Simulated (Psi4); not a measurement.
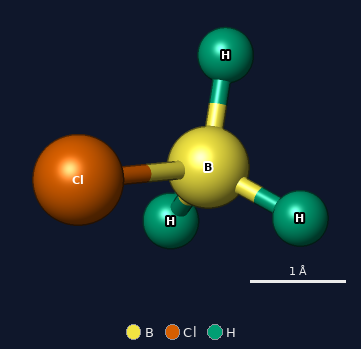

*The input geometry (ball-and-stick view, seen at a tilt).*

**BH₃Cl (charge −1): property calculation**

The run: property calculation of BH₃Cl, charge −1, SMILES [H][B-]([H])([H])Cl. Method and program: CASSCF/cc-pVDZ, RHF (Psi4 1.11).

The geometry comes from this level: GFN2-xTB.

### Input file (calc.in)
```
memory 1600 mb

molecule system {
  -1 1
  B     -0.00241885     0.00308025    -0.31560316
  Cl     0.02570028    -0.03994881     3.22638610
  H      2.17753141     0.02150508    -0.98689057
  H     -1.10858893     1.90049756    -0.93919388
  H     -1.09222391    -1.88515299    -0.98469849
  units au
  symmetry c1
}

set {
  puream true
  scf_type df
  restricted_docc [10]
  active [6]
  mcscf_type df
  mcscf_maxiter 80
  mcscf_r_convergence 0.0001
  mcscf_e_convergence 1e-06
  nat_orbs true
}

E, wfn = energy('casscf/cc-pVDZ', return_wfn=True)
oeprop(wfn, 'DIPOLE', 'QUADRUPOLE', 'MULLIKEN_CHARGES', 'LOWDIN_CHARGES', title='CASSCF')
```

Run on 1 thread of Intel Xeon @ 2.50GHz (Skylake/Cascade Lake), 189 GiB of memory available, shared host.

Launch command:
```bash
psi4 -n 1 calc.in calc.out
```

### Log
```
Psi4 1.11 release

   => Loading Basis Set <=

    Name: CC-PVDZ
    Role: ORBITAL
    Keyword: BASIS

         ---------------------------------------------------------
                                   SCF
                              RHF Reference
                        1 Threads,   1525 MiB Core
         ---------------------------------------------------------

  ==> Geometry <==

    Molecular point group: c1
    Full point group: C1

    Geometry (in Bohr), charge = -1, multiplicity = 1:

       Center              X                  Y                   Z               Mass
    ------------   -----------------  -----------------  -----------------  -----------------
         B           -0.019736963390     0.030138830587    -2.487263203526    11.009305360000
         CL           0.008382166610    -0.012890229413     1.054726056474    34.968852682000
         H            2.160213296610     0.048563660587    -3.158550613526     1.007825032230
         H           -1.125907043390     1.927556140587    -3.110853923526     1.007825032230
         H           -1.109542023390    -1.858094409413    -3.156358533526     1.007825032230

  Running in c1 symmetry.

  Rotational constants: A =      4.16818  B =      0.41775  C =      0.41774 [cm^-1]
  Rotational constants: A = 124958.91308  B =  12523.79360  C =  12523.43797 [MHz]
  Nuclear repulsion =   42.139721504774762

  Charge       = -1
  Multiplicity = 1
  Electrons    = 26
  Nalpha       = 13
  Nbeta        = 13

  ==> Algorithm <==

  SCF Algorithm Type is DF.
  DIIS enabled.
  MOM disabled.
  Fractional occupation disabled.
  Guess Type is SAD.
  Energy threshold   = 1.00e-08
  Density threshold  = 1.00e-08
  Integral threshold = 1.00e-12

  ==> Primary Basis <==

  Basis Set: CC-PVDZ
    Blend: CC-PVDZ
    Number of shells: 23
    Number of basis functions: 47
    Number of Cartesian functions: 49
    Spherical Harmonics?: true
    Max angular momentum: 2

   => Loading Basis Set <=

    Name: (CC-PVDZ AUX)
    Role: JKFIT
    Keyword: DF_BASIS_SCF

  ==> Integral Setup <==

  DFHelper Memory: AOs need 0.005 GiB; user supplied 1.118 GiB.
  SCF_SUBTYPE=INCORE selected. In-core MEM_DF algorithm will be used.
  Using in-core AOs.

  ==> MemDFJK: Density-Fitted J/K Matrices <==

    J tasked:                   Yes
    K tasked:                   Yes
    wK tasked:                   No
    Memory [MiB]:              1144
    Algorithm:                 Core
    Schwarz Cutoff:           1E-12
    Mask sparsity (%):       0.0000
    Fitting Condition:        1E-10

   => Auxiliary Basis Set <=

  Basis Set: (CC-PVDZ AUX)
    Blend: CC-PVDZ-JKFIT
    Number of shells: 87
    Number of basis functions: 251
    Number of Cartesian functions: 286
    Spherical Harmonics?: true
    Max angular momentum: 3

  Minimum eigenvalue in the overlap matrix is 8.4672015484E-03.
  Reciprocal condition number of the overlap matrix is 1.9130764344E-03.
    Using symmetric orthogonalization.

  ==> Pre-Iterations <==

  SCF Guess: Superposition of Atomic Densities via on-the-fly atomic UHF (no occupation information).

   -------------------------
    Irrep   Nso     Nmo
   -------------------------
     A         47      47
   -------------------------
    Total      47      47
   -------------------------

  ==> Iterations <==

                           Total Energy        Delta E     RMS |[F,P]|

   @DF-RHF iter SAD:  -485.36319423792162   -4.85363e+02   0.00000e+00
   @DF-RHF iter   1:  -485.92971967846120   -5.66525e-01   4.94926e-03 ADIIS/DIIS
   @DF-RHF iter   2:  -485.96845820834272   -3.87385e-02   1.68041e-03 ADIIS/DIIS
   @DF-RHF iter   3:  -485.97246518004124   -4.00697e-03   3.14074e-04 ADIIS/DIIS
   @DF-RHF iter   4:  -485.97274564208220   -2.80462e-04   8.32169e-05 DIIS
   @DF-RHF iter   5:  -485.97276651538300   -2.08733e-05   1.16837e-05 DIIS
   @DF-RHF iter   6:  -485.97276686871209   -3.53329e-07   2.70978e-06 DIIS
   @DF-RHF iter   7:  -485.97276688663487   -1.79228e-08   4.93201e-07 DIIS
   @DF-RHF iter   8:  -485.97276688748940   -8.54527e-10   1.16700e-07 DIIS
   @DF-RHF iter   9:  -485.97276688754050   -5.11022e-11   1.15550e-08 DIIS
   @DF-RHF iter  10:  -485.97276688754067   -1.70530e-13   1.76426e-09 DIIS
  Energy and wave function converged.

  ==> Post-Iterations <==

    Orbital Energies [Eh]
    ---------------------

    Doubly Occupied:

       1A   -104.560438     2A    -10.287700     3A     -7.754862
       4A     -7.752975     5A     -7.752975     6A     -7.351901
       7A     -0.832034     8A     -0.467438     9A     -0.272315
      10A     -0.272128    11A     -0.247983    12A     -0.172329
      13A     -0.172201

    Virtual:

      14A      0.421263    15A      0.461624    16A      0.476361
      17A      0.476529    18A      0.638752    19A      0.638961
      20A      0.693352    21A      0.854685    22A      0.944498
      23A      0.944642    24A      0.983654    25A      1.031261
      26A      1.031274    27A      1.070333    28A      1.070660
      29A      1.123647    30A      1.235579    31A      1.235618
      32A      1.340577    33A      1.465073    34A      1.465148
      35A      1.642220    36A      1.746298    37A      1.746573
      38A      1.842955    39A      1.846690    40A      2.126039
      41A      2.126663    42A      2.209457    43A      2.550038
      44A      2.550109    45A      2.757861    46A      2.759361
      47A      2.824190

    Final Occupation by Irrep:
              A
    DOCC [    13 ]
    NA   [    13 ]
    NB   [    13 ]

  @DF-RHF Final Energy:  -485.97276688754067

   => Energetics <=

    Nuclear Repulsion Energy =             42.1397215047747622
    One-Electron Energy =                -760.4304191636052792
    Two-Electron Energy =                 232.3179307712897810
    Total Energy =                       -485.9727668875407289

Computation Completed

Properties will be evaluated at   0.000000,   0.000000,   0.000000 [a0]

Properties computed using the SCF density matrix

 Multipole Moments:

 ------------------------------------------------------------------------------------
     Multipole            Electronic (a.u.)      Nuclear  (a.u.)        Total (a.u.)
 ------------------------------------------------------------------------------------

 L = 1.  Multiply by 2.5417464519 to convert [e a0] to [Debye]
 Dipole X            :          0.0409477           -0.0314238            0.0095239
 Dipole Y            :         -0.0650773            0.0495856           -0.0154916
 Dipole Z            :          5.0793665           -3.9317361            1.1476304
 Magnitude           :                                                    1.1477745

 ------------------------------------------------------------------------------------

	total time  =          4 seconds =       0.07 minutes
  Constructing Basis Sets for MCSCF...

   => Loading Basis Set <=

    Name: (CC-PVDZ AUX)
    Role: JKFIT
    Keyword: DF_BASIS_SCF

         ---------------------------------------------------------
                Multi-Configurational Self-Consistent Field
                            (a 'D E T C I' module)

         ---------------------------------------------------------

   ==> Parameters <==

    EX LEVEL       =        6      H0 BLOCKSIZE  =     1000
    VAL EX LEVEL   =        0      H0 GUESS SIZE =     1000
    H0COUPLINGSIZE =        0      H0 COUPLING   =       NO
    MAXITER        =       12      NUM PRINT     =       20
    NUM ROOTS      =        1      ICORE         =        1
    PRINT LVL      =        1      FCI           =      YES
    R CONV         = 1.00e-07      MIXED         =      YES
    E CONV         = 1.00e-06      MIXED4        =      YES
    R4S            =       NO      REPL OTF      =       NO
    DIAG METHOD    =      SEM      FOLLOW ROOT   =        0
    PRECONDITIONER = DAVIDSON      UPDATE        = DAVIDSON
    S              =   0.0000      Ms0           =      YES
    GUESS VECTOR   =  H0BLOCK      OPENTYPE      =     NONE
    COLLAPSE SIZE  =        1      HD AVG        = EVANGELISTI
    MAX NUM VECS   =       13      REF SYM       =     AUTO
    IOPEN        =       NO

    EX ALLOW       =  1  1  1  1  1  1
    STATE AVERAGE  =  0(1.00)

   ==> CI Orbital and Space information <==

   ------------------------------------
               Space    Total     A
   ------------------------------------
                 Nso       47    47
                 Nmo       47    47
               Ndocc       13    13
               Nsocc        0     0
   ------------------------------------
               MCSCF Spaces
   ------------------------------------
         Frozen DOCC        0     0
     Restricted DOCC       10    10
              Active        6     6
     Restricted UOCC       31    31
         Frozen UOCC        0     0
   ------------------------------------

   ==> Setting up CI strings <==

    There are 20 alpha and 20 beta strings
    The CI space requires 400 (4.00E+02) determinants and 1 blocks

   ==> Setting up DF-MCSCF integrals <==

  DFHelper Memory: AOs need 0.005 GiB; user supplied 1.192 GiB.
  SCF_SUBTYPE=INCORE selected. In-core MEM_DF algorithm will be used.
  Using in-core AOs.

  ==> MemDFJK: Density-Fitted J/K Matrices <==

    J tasked:                   Yes
    K tasked:                   Yes
    wK tasked:                   No
    Memory [MiB]:              1220
    Algorithm:                 Core
    Schwarz Cutoff:           1E-12
    Mask sparsity (%):       0.0000
    Fitting Condition:        1E-10

   => Auxiliary Basis Set <=

  Basis Set: (CC-PVDZ AUX)
    Blend: CC-PVDZ-JKFIT
    Number of shells: 87
    Number of basis functions: 251
    Number of Cartesian functions: 286
    Spherical Harmonics?: true
    Max angular momentum: 3

  DFHelper Memory: AOs need 0.005 GiB; user supplied 1.192 GiB.
  SCF_SUBTYPE=INCORE selected. In-core MEM_DF algorithm will be used.
  Using in-core AOs.

   ==> Starting DF-MCSCF iterations <==

           Iter         Total Energy       Delta E   Orb RMS    CI RMS  NCI NORB
   @DF-MCSCF  1:   -485.974318940427   -1.5521e-03  3.71e-04  1.59e-12    1    1  Initial CI
      Warning! Maxstep = 0.69, scaling to 0.50
   @DF-MCSCF  2:   -485.982676641836   -8.3577e-03  1.34e-03  2.06e-07    7    1  TS
   @DF-MCSCF  3:   -485.987352112754   -4.6755e-03  1.05e-03  2.95e-07    7    1  TS
   @DF-MCSCF  4:   -485.993329919917   -5.9778e-03  1.12e-03  5.60e-07    7    1  TS, DIIS
   @DF-MCSCF  5:   -486.001208632394   -7.8787e-03  1.28e-03  9.46e-07    7    1  TS, DIIS
   @DF-MCSCF  6:   -486.007963323197   -6.7547e-03  1.16e-03  3.50e-07    8    1  TS, DIIS
   @DF-MCSCF  7:   -486.008892795853   -9.2947e-04  7.65e-04  3.95e-07    7    1  TS, DIIS
   @DF-MCSCF  8:   -486.010032837037   -1.1400e-03  5.57e-04  3.82e-07    7    1  TS, DIIS
   @DF-MCSCF  9:   -486.010597641766   -5.6480e-04  4.33e-04  2.45e-07    7    1  TS, DIIS
   @DF-MCSCF 10:   -486.011202575638   -6.0493e-04  3.00e-04  3.37e-07    7    1  TS, DIIS
   @DF-MCSCF 11:   -486.011517062407   -3.1449e-04  1.48e-04  2.74e-07    7    1  TS, DIIS
   @DF-MCSCF 12:   -486.011592817638   -7.5755e-05  7.20e-05  1.31e-07    7    1  TS, DIIS
   @DF-MCSCF 13:   -486.011613567970   -2.0750e-05  3.14e-05  1.49e-08    8    1  TS, DIIS
   @DF-MCSCF 14:   -486.011617094918   -3.5269e-06  1.65e-05  6.17e-09    8    1  TS, DIIS
   @DF-MCSCF 15:   -486.011617840859   -7.4594e-07  1.24e-05  1.12e-08    7    1  TS, DIIS

          @DF-MCSCF has converged!

   @DF-MCSCF Final Energy: -486.011617840859060

   Computing CI Natural Orbitals

   ==> Starting CI iterations <==

    H0 Block Eigenvalue = -486.01161784

    Simultaneous Expansion Method (Block Davidson Method)
    Using 1 initial trial vectors

     Iter   Root       Total Energy       Delta E      C RMS

   @CI  0:     0   -486.011617840859   -6.9984E+00   1.0289E-12
    Warning: Norm of correction (root 0) is < 1.0E-13
   @CI  1:     0   -486.011617840859   0.0000E+00   2.6873E-13 c

   ==> Energetics <==

    SCF energy =         -485.972766887540729
    Total MCSCF energy = -486.011617840859060

   ==> MCSCF root 0 information <==

    MCSCF Root 0 energy =  -486.011617840858719

   Active Space Natural occupation numbers:

         A   1.984990         A   1.983472         A   1.980973
         A   0.019554         A   0.016929         A   0.014082

   The 20 most important determinants:

    *   1    0.987399  (    0,    0)  11AX 12AX 13AX
    *   2   -0.057883  (    4,    4)  11AX 12AX 15AX
    *   3   -0.055982  (   12,   12)  12AX 13AX 16AX
    *   4   -0.045802  (    2,    2)  11AX 13AX 14AX
    *   5   -0.042695  (    2,    4)  11AX 12AB 13AA 14AA 15AB
    *   6   -0.042695  (    4,    2)  11AX 12AA 13AB 14AB 15AA
    *   7   -0.037782  (    1,    1)  11AX 12AX 14AX
    *   8    0.035516  (    3,   12)  12AX 13AX 14AA 16AB
    *   9    0.035516  (   12,    3)  12AX 13AX 14AB 16AA
    *  10   -0.034517  (    1,    5)  11AX 12AA 13AB 14AA 15AB
    *  11   -0.034517  (    5,    1)  11AX 12AB 13AA 14AB 15AA
    *  12   -0.026109  (    5,    5)  11AX 13AX 15AX
    *  13   -0.024091  (    3,    3)  12AX 13AX 14AX
    *  14   -0.020793  (    2,   11)  11AX 13AX 14AA 16AB
    *  15   -0.020793  (   11,    2)  11AX 13AX 14AB 16AA
    *  16   -0.019231  (   11,   11)  11AX 13AX 16AX
    *  17   -0.018294  (    4,   11)  11AX 12AA 13AB 15AA 16AB
    *  18   -0.018294  (   11,    4)  11AX 12AB 13AA 15AB 16AA
    *  19   -0.015674  (    4,   12)  11AA 12AX 13AB 15AA 16AB
    *  20   -0.015674  (   12,    4)  11AB 12AX 13AA 15AB 16AA

Properties will be evaluated at   0.000000,   0.000000,   0.000000 [a0]

Properties computed using the CASSCF density matrix

 Multipole Moments:

 ------------------------------------------------------------------------------------
     Multipole            Electronic (a.u.)      Nuclear  (a.u.)        Total (a.u.)
 ------------------------------------------------------------------------------------

 L = 1.  Multiply by 2.5417464519 to convert [e a0] to [Debye]
 Dipole X            :          0.0485290           -0.0314238            0.0171053
 Dipole Y            :         -0.0532718            0.0495856           -0.0036861
 Dipole Z            :          5.1317924           -3.9317361            1.2000563
 Magnitude           :                                                    1.2001839

 ------------------------------------------------------------------------------------

Properties will be evaluated at   0.000000,   0.000000,   0.000000 [a0]

Properties computed using the CASSCF density matrix

 Multipole Moments:

 ------------------------------------------------------------------------------------
     Multipole            Electronic (a.u.)      Nuclear  (a.u.)        Total (a.u.)
 ------------------------------------------------------------------------------------

 L = 1.  Multiply by 2.5417464519 to convert [e a0] to [Debye]
 Dipole X            :          0.0485290           -0.0314238            0.0171053
 Dipole Y            :         -0.0532718            0.0495856           -0.0036861
 Dipole Z            :          5.1317924           -3.9317361            1.2000563
 Magnitude           :                                                    1.2001839

 L = 2.  Multiply by 1.3450342976 to convert [e a0^2] to [Debye ang]
 Quadrupole XX       :        -26.3271630            7.1684138          -19.1587492
 Quadrupole XY       :         -0.0032912           -0.0085184           -0.0118096
 Quadrupole XZ       :         -0.6435433            0.5772520           -0.0662913
 Quadrupole YY       :        -26.3539670            7.1777124          -19.1762547
 Quadrupole YZ       :          0.9125740           -0.8908665            0.0217076
 Quadrupole ZZ       :       -103.5700027           79.4604444          -24.1095582
 Traceless XX        :         25.7565479          -24.1004431            1.6561049
 Traceless YY        :         25.7297439          -24.0911445            1.6385994
 Traceless ZZ        :        -51.4862918           48.1915876           -3.2947042

 ------------------------------------------------------------------------------------
  Mulliken Charges: (a.u.)
   Center  Symbol    Alpha    Beta     Spin     Total
       1     B     2.42286  2.42286  0.00000  0.15427
       2    CL     8.73668  8.73668  0.00000 -0.47336
       3     H     0.61266  0.61266  0.00000 -0.22531
       4     H     0.61284  0.61284  0.00000 -0.22569
       5     H     0.61495  0.61495  0.00000 -0.22991

   Total alpha = 13.00000, Total beta = 13.00000, Total charge = -1.00000

  Lowdin Charges: (a.u.)
   Center  Symbol    Alpha    Beta     Spin     Total
       1     B     2.78371  2.78371  0.00000 -0.56743
       2    CL     8.57012  8.57012  0.00000 -0.14025
       3     H     0.54813  0.54813  0.00000 -0.09626
       4     H     0.54817  0.54817  0.00000 -0.09635
       5     H     0.54986  0.54986  0.00000 -0.09971

  Total alpha = 13.00000, Total beta = 13.00000, Total charge = -1.00000

    Psi4 run time: 0:00:11.26
```

### Summary

| quantity | value |
| --- | --- |
| outcome | converged |
| total energy | −486.011618 hartree |
| SCF energy | −485.972767 hartree |
| CASSCF energy | −486.011618 hartree |
| correlation energy | −0.038851 hartree |
| basis functions | 47 |
| wall time | 15 s |
| peak memory | 0.27 GiB |

The record of the run, not the program, notes: active space taken by orbital order; may be a local solution.
